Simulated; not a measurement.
## Molecular dynamics of AlH2Cl (part 1 of 5)

The run: molecular dynamics of AlH2Cl. Method and program: RKS PBE/def2-SVP.

It belongs to a series of runs on one base structure; here: dynamics from the highest image of the converged band.

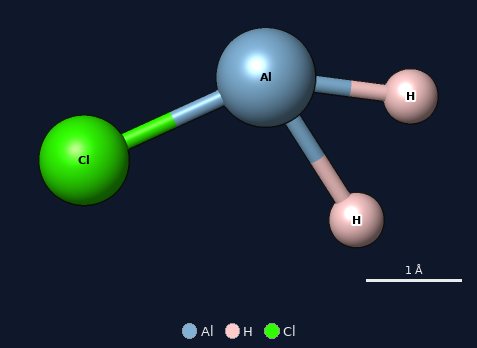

Figure 1. The input geometry (ball-and-stick view, seen at a tilt). Sticks mark near contacts.

**Input**
```yaml
crystal:
  periodic: [false, false, false]
  atoms:
    - { symbol: Al, position_ang: [-0.274939, 0.0, 0.576797] }
    - { symbol: H, position_ang: [1.118006, 0.0, 1.321559] }
    - { symbol: H, position_ang: [1.464763, 0.0, -0.064525] }
    - { symbol: Cl, position_ang: [-1.31883, 0.0, -1.26273] }
basis:
  gaussian: { orbitals: def2-SVP }
hamiltonian:
  xc: pbe
md:
  timestep: 0.5
  n_steps: 200
  ensemble: nve
  temperature: 100.0
  initial_velocities: maxwell_boltzmann
  seed: 9431
```

Launched with:
```bash
dft run input.yaml --threads 1 --pin off --max-ram 2048MiB --backend cpu --events-out ev --progress --plain --runs-dir out
```

**What the program printed**
```
Engine: dft, aarch64-unknown-linux-gnu
Functional definition: PBE
  parameter kappa = 0.804
  parameter beta = 0.06672455060314922
  exchange = pbe_x(kappa = kappa, mu = beta*pi^2/3)
  correlation = pbe_c(beta = beta)
504 factors; their error is unknown
mean field evaluation 1: about -19132.3347 eV, gradient 2.2e1 eV
mean field evaluation 2: about -19125.7987 eV, gradient 3.5e1 eV
mean field evaluation 4: about -19135.1050 eV, gradient 5.9e0 eV
mean field evaluation 8: about -19135.3050 eV, gradient 1.0e-1 eV
mean field evaluation 16: about -19135.2749 eV, gradient 4.1e-5 eV
mean field -19135.27485035 eV, -703.2083803952 hartree, gradient 5.3e-6 eV, S^2 0.000000; 0 other end points of the search recorded, 0 dependent functions left out
the calculation of the forces begins
reference -19135.27488151 eV, -703.2083815402 hartree; 16, 16 occupied and 30, 30 virtual orbitals, 504 factors
md step     0: t =     0.00 fs  T =   100.0 K  F+E_penalty+E_count = -19135.27485035 eV  E_kin = 0.025852 eV  conserved = -19135.24899835 eV  (28 SCF iters)
these checks for a lower state are left out or cut short: starts, cluster_reference, orbital_swaps, neighbouring_geometries, increment
504 factors; their error is unknown
mean field -19135.27462064 eV, -703.2083719537 hartree, gradient 1.1e-5 eV, S^2 0.000000; 0 other end points of the search recorded, 0 dependent functions left out
the calculation of the forces begins
reference -19135.27465179 eV, -703.2083730984 hartree; 16, 16 occupied and 30, 30 virtual orbitals, 504 factors
md step     1: t =     0.50 fs  T =    99.1 K  F+E_penalty+E_count = -19135.27462064 eV  E_kin = 0.025624 eV  conserved = -19135.24899696 eV  (29 SCF iters)
[... from here on the SCF iterations and repeated set-up lines of each step are left out, up to the last step ...]
md step     2: t =     1.00 fs  T =    96.6 K  F+E_penalty+E_count = -19135.27397066 eV  E_kin = 0.024978 eV  conserved = -19135.24899302 eV  (29 SCF iters)
md step     3: t =     1.50 fs  T =    92.7 K  F+E_penalty+E_count = -19135.27296293 eV  E_kin = 0.023976 eV  conserved = -19135.24898674 eV  (29 SCF iters)
md step     4: t =     2.00 fs  T =    87.9 K  F+E_penalty+E_count = -19135.27169569 eV  E_kin = 0.022717 eV  conserved = -19135.24897905 eV  (29 SCF iters)
md step     5: t =     2.50 fs  T =    82.5 K  F+E_penalty+E_count = -19135.27029065 eV  E_kin = 0.021320 eV  conserved = -19135.24897081 eV  (29 SCF iters)
md step     6: t =     3.00 fs  T =    77.0 K  F+E_penalty+E_count = -19135.26887834 eV  E_kin = 0.019915 eV  conserved = -19135.24896305 eV  (22 SCF iters)
md step     7: t =     3.50 fs  T =    72.0 K  F+E_penalty+E_count = -19135.26758189 eV  E_kin = 0.018625 eV  conserved = -19135.24895688 eV  (22 SCF iters)
md step     8: t =     4.00 fs  T =    67.9 K  F+E_penalty+E_count = -19135.26650151 eV  E_kin = 0.017549 eV  conserved = -19135.24895270 eV  (22 SCF iters)
md step     9: t =     4.50 fs  T =    64.8 K  F+E_penalty+E_count = -19135.26570432 eV  E_kin = 0.016753 eV  conserved = -19135.24895100 eV  (22 SCF iters)
md step    10: t =     5.00 fs  T =    62.9 K  F+E_penalty+E_count = -19135.26521833 eV  E_kin = 0.016267 eV  conserved = -19135.24895153 eV  (22 SCF iters)
md step    11: t =     5.50 fs  T =    62.2 K  F+E_penalty+E_count = -19135.26503469 eV  E_kin = 0.016081 eV  conserved = -19135.24895410 eV  (22 SCF iters)
md step    12: t =     6.00 fs  T =    62.5 K  F+E_penalty+E_count = -19135.26511444 eV  E_kin = 0.016157 eV  conserved = -19135.24895776 eV  (22 SCF iters)
md step    13: t =     6.50 fs  T =    63.6 K  F+E_penalty+E_count = -19135.26540191 eV  E_kin = 0.016440 eV  conserved = -19135.24896152 eV  (22 SCF iters)
md step    14: t =     7.00 fs  T =    65.3 K  F+E_penalty+E_count = -19135.26583998 eV  E_kin = 0.016876 eV  conserved = -19135.24896445 eV  (22 SCF iters)
md step    15: t =     7.50 fs  T =    67.4 K  F+E_penalty+E_count = -19135.26638569 eV  E_kin = 0.017420 eV  conserved = -19135.24896547 eV  (22 SCF iters)
md step    16: t =     8.00 fs  T =    69.9 K  F+E_penalty+E_count = -19135.26702486 eV  E_kin = 0.018061 eV  conserved = -19135.24896399 eV  (29 SCF iters)
md step    17: t =     8.50 fs  T =    72.8 K  F+E_penalty+E_count = -19135.26778289 eV  E_kin = 0.018823 eV  conserved = -19135.24895953 eV  (29 SCF iters)
md step    18: t =     9.00 fs  T =    76.5 K  F+E_penalty+E_count = -19135.26873234 eV  E_kin = 0.019781 eV  conserved = -19135.24895184 eV  (29 SCF iters)
md step    19: t =     9.50 fs  T =    81.5 K  F+E_penalty+E_count = -19135.26999742 eV  E_kin = 0.021057 eV  conserved = -19135.24894075 eV  (29 SCF iters)
md step    20: t =    10.00 fs  T =    88.3 K  F+E_penalty+E_count = -19135.27175637 eV  E_kin = 0.022830 eV  conserved = -19135.24892615 eV  (29 SCF iters)
md step    21: t =    10.50 fs  T =    98.0 K  F+E_penalty+E_count = -19135.27424365 eV  E_kin = 0.025336 eV  conserved = -19135.24890778 eV  (25 SCF iters)
md step    22: t =    11.00 fs  T =   111.7 K  F+E_penalty+E_count = -19135.27775415 eV  E_kin = 0.028869 eV  conserved = -19135.24888510 eV  (28 SCF iters)
md step    23: t =    11.50 fs  T =   130.7 K  F+E_penalty+E_count = -19135.28265178 eV  E_kin = 0.033795 eV  conserved = -19135.24885713 eV  (29 SCF iters)
md step    24: t =    12.00 fs  T =   156.9 K  F+E_penalty+E_count = -19135.28938528 eV  E_kin = 0.040563 eV  conserved = -19135.24882224 eV  (29 SCF iters)
md step    25: t =    12.50 fs  T =   192.4 K  F+E_penalty+E_count = -19135.29851442 eV  E_kin = 0.049737 eV  conserved = -19135.24877792 eV  (29 SCF iters)
md step    26: t =    13.00 fs  T =   239.9 K  F+E_penalty+E_count = -19135.31075013 eV  E_kin = 0.062030 eV  conserved = -19135.24872056 eV  (29 SCF iters)
md step    27: t =    13.50 fs  T =   303.1 K  F+E_penalty+E_count = -19135.32701276 eV  E_kin = 0.078368 eV  conserved = -19135.24864511 eV  (29 SCF iters)
md step    28: t =    14.00 fs  T =   386.7 K  F+E_penalty+E_count = -19135.34851304 eV  E_kin = 0.099968 eV  conserved = -19135.24854491 eV  (29 SCF iters)
md step    29: t =    14.50 fs  T =   496.9 K  F+E_penalty+E_count = -19135.37686024 eV  E_kin = 0.128449 eV  conserved = -19135.24841157 eV  (29 SCF iters)
md step    30: t =    15.00 fs  T =   642.0 K  F+E_penalty+E_count = -19135.41419884 eV  E_kin = 0.165963 eV  conserved = -19135.24823552 eV  (29 SCF iters)
md step    31: t =    15.50 fs  T =   833.0 K  F+E_penalty+E_count = -19135.46336690 eV  E_kin = 0.215358 eV  conserved = -19135.24800868 eV  (28 SCF iters)
md step    32: t =    16.00 fs  T =  1084.3 K  F+E_penalty+E_count = -19135.52804120 eV  E_kin = 0.280310 eV  conserved = -19135.24773104 eV  (27 SCF iters)
md step    33: t =    16.50 fs  T =  1413.2 K  F+E_penalty+E_count = -19135.61277067 eV  E_kin = 0.365342 eV  conserved = -19135.24742868 eV  (28 SCF iters)
md step    34: t =    17.00 fs  T =  1839.1 K  F+E_penalty+E_count = -19135.72263660 eV  E_kin = 0.475440 eV  conserved = -19135.24719672 eV  (27 SCF iters)
md step    35: t =    17.50 fs  T =  2377.5 K  F+E_penalty+E_count = -19135.86192333 eV  E_kin = 0.614634 eV  conserved = -19135.24728922 eV  (26 SCF iters)
md step    36: t =    18.00 fs  T =  3025.9 K  F+E_penalty+E_count = -19136.03053399 eV  E_kin = 0.782262 eV  conserved = -19135.24827213 eV  (26 SCF iters)
md step    37: t =    18.50 fs  T =  3732.9 K  F+E_penalty+E_count = -19136.21615665 eV  E_kin = 0.965021 eV  conserved = -19135.25113591 eV  (26 SCF iters)
md step    38: t =    19.00 fs  T =  4350.3 K  F+E_penalty+E_count = -19136.38144606 eV  E_kin = 1.124652 eV  conserved = -19135.25679429 eV  (25 SCF iters)
md step    39: t =    19.50 fs  T =  4612.1 K  F+E_penalty+E_count = -19136.45582909 eV  E_kin = 1.192318 eV  conserved = -19135.26351117 eV  (26 SCF iters)
md step    40: t =    20.00 fs  T =  4290.5 K  F+E_penalty+E_count = -19136.37137444 eV  E_kin = 1.109176 eV  conserved = -19135.26219850 eV  (25 SCF iters)
md step    41: t =    20.50 fs  T =  3674.9 K  F+E_penalty+E_count = -19136.19424115 eV  E_kin = 0.950038 eV  conserved = -19135.24420279 eV  (26 SCF iters)
md step    42: t =    21.00 fs  T =  3721.4 K  F+E_penalty+E_count = -19136.19676934 eV  E_kin = 0.962052 eV  conserved = -19135.23471768 eV  (26 SCF iters)
md step    43: t =    21.50 fs  T =  4833.2 K  F+E_penalty+E_count = -19136.50268008 eV  E_kin = 1.249470 eV  conserved = -19135.25321010 eV  (26 SCF iters)
md step    44: t =    22.00 fs  T =  6163.5 K  F+E_penalty+E_count = -19136.85931889 eV  E_kin = 1.593379 eV  conserved = -19135.26593944 eV  (27 SCF iters)
md step    45: t =    22.50 fs  T =  6906.6 K  F+E_penalty+E_count = -19137.04889197 eV  E_kin = 1.785493 eV  conserved = -19135.26339889 eV  (26 SCF iters)
md step    46: t =    23.00 fs  T =  7006.8 K  F+E_penalty+E_count = -19137.06838522 eV  E_kin = 1.811409 eV  conserved = -19135.25697630 eV  (26 SCF iters)
md step    47: t =    23.50 fs  T =  6740.8 K  F+E_penalty+E_count = -19136.99489405 eV  E_kin = 1.742632 eV  conserved = -19135.25226218 eV  (27 SCF iters)
md step    48: t =    24.00 fs  T =  6360.0 K  F+E_penalty+E_count = -19136.89383815 eV  E_kin = 1.644197 eV  conserved = -19135.24964145 eV  (27 SCF iters)
md step    49: t =    24.50 fs  T =  6017.8 K  F+E_penalty+E_count = -19136.80401217 eV  E_kin = 1.555718 eV  conserved = -19135.24829434 eV  (27 SCF iters)
md step    50: t =    25.00 fs  T =  5796.9 K  F+E_penalty+E_count = -19136.74617642 eV  E_kin = 1.498620 eV  conserved = -19135.24755673 eV  (27 SCF iters)
md step    51: t =    25.50 fs  T =  5743.7 K  F+E_penalty+E_count = -19136.73193470 eV  E_kin = 1.484852 eV  conserved = -19135.24708247 eV  (26 SCF iters)
md step    52: t =    26.00 fs  T =  5886.9 K  F+E_penalty+E_count = -19136.76867101 eV  E_kin = 1.521894 eV  conserved = -19135.24677729 eV  (26 SCF iters)
md step    53: t =    26.50 fs  T =  6243.7 K  F+E_penalty+E_count = -19136.86089950 eV  E_kin = 1.614120 eV  conserved = -19135.24677908 eV  (26 SCF iters)
md step    54: t =    27.00 fs  T =  6810.4 K  F+E_penalty+E_count = -19137.00816137 eV  E_kin = 1.760623 eV  conserved = -19135.24753853 eV  (25 SCF iters)
md step    55: t =    27.50 fs  T =  7536.8 K  F+E_penalty+E_count = -19137.19838133 eV  E_kin = 1.948416 eV  conserved = -19135.24996556 eV  (26 SCF iters)
md step    56: t =    28.00 fs  T =  8276.9 K  F+E_penalty+E_count = -19137.39511189 eV  E_kin = 2.139737 eV  conserved = -19135.25537473 eV  (26 SCF iters)
md step    57: t =    28.50 fs  T =  8731.6 K  F+E_penalty+E_count = -19137.52144899 eV  E_kin = 2.257287 eV  conserved = -19135.26416203 eV  (25 SCF iters)
md step    58: t =    29.00 fs  T =  8488.7 K  F+E_penalty+E_count = -19137.46514669 eV  E_kin = 2.194489 eV  conserved = -19135.27065734 eV  (25 SCF iters)
md step    59: t =    29.50 fs  T =  7436.3 K  F+E_penalty+E_count = -19137.18036824 eV  E_kin = 1.922428 eV  conserved = -19135.25794001 eV  (24 SCF iters)
md step    60: t =    30.00 fs  T =  6476.9 K  F+E_penalty+E_count = -19136.90500016 eV  E_kin = 1.674412 eV  conserved = -19135.23058790 eV  (24 SCF iters)
md step    61: t =    30.50 fs  T =  6838.6 K  F+E_penalty+E_count = -19137.00931668 eV  E_kin = 1.767917 eV  conserved = -19135.24139957 eV  (25 SCF iters)
md step    62: t =    31.00 fs  T =  8074.0 K  F+E_penalty+E_count = -19137.35460119 eV  E_kin = 2.087302 eV  conserved = -19135.26729871 eV  (24 SCF iters)
md step    63: t =    31.50 fs  T =  8844.4 K  F+E_penalty+E_count = -19137.55568799 eV  E_kin = 2.286452 eV  conserved = -19135.26923604 eV  (25 SCF iters)
md step    64: t =    32.00 fs  T =  8752.0 K  F+E_penalty+E_count = -19137.52292353 eV  E_kin = 2.262556 eV  conserved = -19135.26036795 eV  (24 SCF iters)
md step    65: t =    32.50 fs  T =  8131.5 K  F+E_penalty+E_count = -19137.35500105 eV  E_kin = 2.102148 eV  conserved = -19135.25285340 eV  (24 SCF iters)
md step    66: t =    33.00 fs  T =  7377.6 K  F+E_penalty+E_count = -19137.15589128 eV  E_kin = 1.907245 eV  conserved = -19135.24864580 eV  (25 SCF iters)
md step    67: t =    33.50 fs  T =  6739.0 K  F+E_penalty+E_count = -19136.98881852 eV  E_kin = 1.742159 eV  conserved = -19135.24665990 eV  (26 SCF iters)
md step    68: t =    34.00 fs  T =  6341.6 K  F+E_penalty+E_count = -19136.88526778 eV  E_kin = 1.639443 eV  conserved = -19135.24582467 eV  (26 SCF iters)
md step    69: t =    34.50 fs  T =  6240.9 K  F+E_penalty+E_count = -19136.85899055 eV  E_kin = 1.613398 eV  conserved = -19135.24559239 eV  (26 SCF iters)
md step    70: t =    35.00 fs  T =  6451.8 K  F+E_penalty+E_count = -19136.91379301 eV  E_kin = 1.667912 eV  conserved = -19135.24588059 eV  (25 SCF iters)
md step    71: t =    35.50 fs  T =  6953.7 K  F+E_penalty+E_count = -19137.04472633 eV  E_kin = 1.797683 eV  conserved = -19135.24704317 eV  (25 SCF iters)
md step    72: t =    36.00 fs  T =  7670.4 K  F+E_penalty+E_count = -19137.23291063 eV  E_kin = 1.982955 eV  conserved = -19135.24995545 eV  (25 SCF iters)
md step    73: t =    36.50 fs  T =  8422.5 K  F+E_penalty+E_count = -19137.43333979 eV  E_kin = 2.177391 eV  conserved = -19135.25594886 eV  (24 SCF iters)
md step    74: t =    37.00 fs  T =  8871.6 K  F+E_penalty+E_count = -19137.55890412 eV  E_kin = 2.293485 eV  conserved = -19135.26541959 eV  (25 SCF iters)
md step    75: t =    37.50 fs  T =  8567.4 K  F+E_penalty+E_count = -19137.48698902 eV  E_kin = 2.214834 eV  conserved = -19135.27215535 eV  (26 SCF iters)
md step    76: t =    38.00 fs  T =  7405.3 K  F+E_penalty+E_count = -19137.17201626 eV  E_kin = 1.914431 eV  conserved = -19135.25758534 eV  (25 SCF iters)
md step    77: t =    38.50 fs  T =  6394.4 K  F+E_penalty+E_count = -19136.88166497 eV  E_kin = 1.653077 eV  conserved = -19135.22858772 eV  (25 SCF iters)
md step    78: t =    39.00 fs  T =  6816.7 K  F+E_penalty+E_count = -19137.00502988 eV  E_kin = 1.762261 eV  conserved = -19135.24276880 eV  (25 SCF iters)
md step    79: t =    39.50 fs  T =  8089.7 K  F+E_penalty+E_count = -19137.36073812 eV  E_kin = 2.091349 eV  conserved = -19135.26938952 eV  (23 SCF iters)
md step    80: t =    40.00 fs  T =  8804.6 K  F+E_penalty+E_count = -19137.54591220 eV  E_kin = 2.276173 eV  conserved = -19135.26973960 eV  (22 SCF iters)
md step    81: t =    40.50 fs  T =  8623.0 K  F+E_penalty+E_count = -19137.48921640 eV  E_kin = 2.229210 eV  conserved = -19135.26000641 eV  (23 SCF iters)
md step    82: t =    41.00 fs  T =  7931.9 K  F+E_penalty+E_count = -19137.30283899 eV  E_kin = 2.050546 eV  conserved = -19135.25229293 eV  (24 SCF iters)
md step    83: t =    41.50 fs  T =  7143.4 K  F+E_penalty+E_count = -19137.09482489 eV  E_kin = 1.846707 eV  conserved = -19135.24811768 eV  (24 SCF iters)
md step    84: t =    42.00 fs  T =  6507.3 K  F+E_penalty+E_count = -19136.92849110 eV  E_kin = 1.682264 eV  conserved = -19135.24622691 eV  (25 SCF iters)
md step    85: t =    42.50 fs  T =  6144.9 K  F+E_penalty+E_count = -19136.83409569 eV  E_kin = 1.588577 eV  conserved = -19135.24551838 eV  (26 SCF iters)
md step    86: t =    43.00 fs  T =  6104.0 K  F+E_penalty+E_count = -19136.82345655 eV  E_kin = 1.577999 eV  conserved = -19135.24545785 eV  (26 SCF iters)
md step    87: t =    43.50 fs  T =  6388.6 K  F+E_penalty+E_count = -19136.89759319 eV  E_kin = 1.651589 eV  conserved = -19135.24600446 eV  (26 SCF iters)
md step    88: t =    44.00 fs  T =  6961.7 K  F+E_penalty+E_count = -19137.04732842 eV  E_kin = 1.799733 eV  conserved = -19135.24759500 eV  (25 SCF iters)
md step    89: t =    44.50 fs  T =  7719.9 K  F+E_penalty+E_count = -19137.24698436 eV  E_kin = 1.995755 eV  conserved = -19135.25122967 eV  (25 SCF iters)
md step    90: t =    45.00 fs  T =  8442.6 K  F+E_penalty+E_count = -19137.44081707 eV  E_kin = 2.182573 eV  conserved = -19135.25824436 eV  (24 SCF iters)
md step    91: t =    45.50 fs  T =  8744.3 K  F+E_penalty+E_count = -19137.52867652 eV  E_kin = 2.260566 eV  conserved = -19135.26811029 eV  (24 SCF iters)
md step    92: t =    46.00 fs  T =  8194.1 K  F+E_penalty+E_count = -19137.38969240 eV  E_kin = 2.118351 eV  conserved = -19135.27134109 eV  (23 SCF iters)
md step    93: t =    46.50 fs  T =  6922.9 K  F+E_penalty+E_count = -19137.03891917 eV  E_kin = 1.789716 eV  conserved = -19135.24920280 eV  (23 SCF iters)
md step    94: t =    47.00 fs  T =  6215.4 K  F+E_penalty+E_count = -19136.83374094 eV  E_kin = 1.606803 eV  conserved = -19135.22693817 eV  (25 SCF iters)
md step    95: t =    47.50 fs  T =  7006.9 K  F+E_penalty+E_count = -19137.06307627 eV  E_kin = 1.811412 eV  conserved = -19135.25166457 eV  (24 SCF iters)
md step    96: t =    48.00 fs  T =  8246.0 K  F+E_penalty+E_count = -19137.40353315 eV  E_kin = 2.131746 eV  conserved = -19135.27178757 eV  (23 SCF iters)
md step    97: t =    48.50 fs  T =  8714.8 K  F+E_penalty+E_count = -19137.52036814 eV  E_kin = 2.252953 eV  conserved = -19135.26741557 eV  (23 SCF iters)
md step    98: t =    49.00 fs  T =  8355.0 K  F+E_penalty+E_count = -19137.41753841 eV  E_kin = 2.159934 eV  conserved = -19135.25760456 eV  (23 SCF iters)
md step    99: t =    49.50 fs  T =  7607.3 K  F+E_penalty+E_count = -19137.21750747 eV  E_kin = 1.966639 eV  conserved = -19135.25086828 eV  (24 SCF iters)
md step   100: t =    50.00 fs  T =  6845.5 K  F+E_penalty+E_count = -19137.01712748 eV  E_kin = 1.769703 eV  conserved = -19135.24742436 eV  (24 SCF iters)
md step   101: t =    50.50 fs  T =  6280.1 K  F+E_penalty+E_count = -19136.86945506 eV  E_kin = 1.623524 eV  conserved = -19135.24593120 eV  (24 SCF iters)
md step   102: t =    51.00 fs  T =  6008.3 K  F+E_penalty+E_count = -19136.79869242 eV  E_kin = 1.553261 eV  conserved = -19135.24543104 eV  (26 SCF iters)
md step   103: t =    51.50 fs  T =  6064.3 K  F+E_penalty+E_count = -19136.81325795 eV  E_kin = 1.567731 eV  conserved = -19135.24552670 eV  (26 SCF iters)
md step   104: t =    52.00 fs  T =  6441.4 K  F+E_penalty+E_count = -19136.91152335 eV  E_kin = 1.665224 eV  conserved = -19135.24629899 eV  (26 SCF iters)
md step   105: t =    52.50 fs  T =  7087.7 K  F+E_penalty+E_count = -19137.08063036 eV  E_kin = 1.832299 eV  conserved = -19135.24833095 eV  (24 SCF iters)
md step   106: t =    53.00 fs  T =  7873.3 K  F+E_penalty+E_count = -19137.28818208 eV  E_kin = 2.035408 eV  conserved = -19135.25277373 eV  (25 SCF iters)
md step   107: t =    53.50 fs  T =  8534.4 K  F+E_penalty+E_count = -19137.46713887 eV  E_kin = 2.206312 eV  conserved = -19135.26082696 eV  (23 SCF iters)
md step   108: t =    54.00 fs  T =  8646.4 K  F+E_penalty+E_count = -19137.50570022 eV  E_kin = 2.235260 eV  conserved = -19135.27044012 eV  (23 SCF iters)
md step   109: t =    54.50 fs  T =  7846.7 K  F+E_penalty+E_count = -19137.29679394 eV  E_kin = 2.028536 eV  conserved = -19135.26825746 eV  (23 SCF iters)
md step   110: t =    55.00 fs  T =  6574.7 K  F+E_penalty+E_count = -19136.93962478 eV  E_kin = 1.699698 eV  conserved = -19135.23992643 eV  (23 SCF iters)
md step   111: t =    55.50 fs  T =  6277.1 K  F+E_penalty+E_count = -19136.85265740 eV  E_kin = 1.622761 eV  conserved = -19135.22989658 eV  (25 SCF iters)
md step   112: t =    56.00 fs  T =  7362.9 K  F+E_penalty+E_count = -19137.16354162 eV  E_kin = 1.903449 eV  conserved = -19135.26009227 eV  (24 SCF iters)
md step   113: t =    56.50 fs  T =  8468.6 K  F+E_penalty+E_count = -19137.46151885 eV  E_kin = 2.189305 eV  conserved = -19135.27221400 eV  (23 SCF iters)
md step   114: t =    57.00 fs  T =  8684.5 K  F+E_penalty+E_count = -19137.50976509 eV  E_kin = 2.245126 eV  conserved = -19135.26463904 eV  (23 SCF iters)
md step   115: t =    57.50 fs  T =  8178.9 K  F+E_penalty+E_count = -19137.36976516 eV  E_kin = 2.114407 eV  conserved = -19135.25535823 eV  (23 SCF iters)
md step   116: t =    58.00 fs  T =  7404.6 K  F+E_penalty+E_count = -19137.16387838 eV  E_kin = 1.914234 eV  conserved = -19135.24964424 eV  (24 SCF iters)
md step   117: t =    58.50 fs  T =  6689.1 K  F+E_penalty+E_count = -19136.97612924 eV  E_kin = 1.729263 eV  conserved = -19135.24686635 eV  (24 SCF iters)
```

Time and hardware: the PBE/def2-SVP dynamics run behind this (4 atoms in its input) took 2.3 min of wall time on one thread of Arm Neoverse V1, with a peak memory of 0.086 GiB. The host was shared, so the time is rough. The program was a development build.
